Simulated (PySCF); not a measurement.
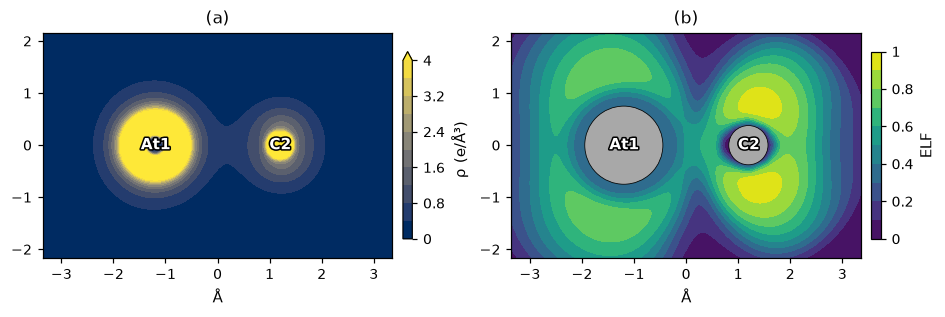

Figure 1: AtC (charge −1, triplet). (a) electron density; (b) ELF on a plane that holds the molecular axis. Grey discs cover the atomic cores in the ELF map.

Core potentials replace the inner electrons of At.

Method: PBE0/def2-SVPD, non-relativistic Hamiltonian with scalar-relativistic core potentials where named, at a bond length of 2.392 Å (PySCF).

What do the fields say about this system?

- Atoms in the plane: At and C.
- C–At (2.39 Å): ρ at the midpoint is about 0.54 e/Å³, with its minimum of 0.49 e/Å³ about 1.0 Å from C; the ELF peaks at about 0.65 between the atoms.
- The ELF also peaks beside C2, away from the bonds: non-bonding electrons, paired or unpaired.
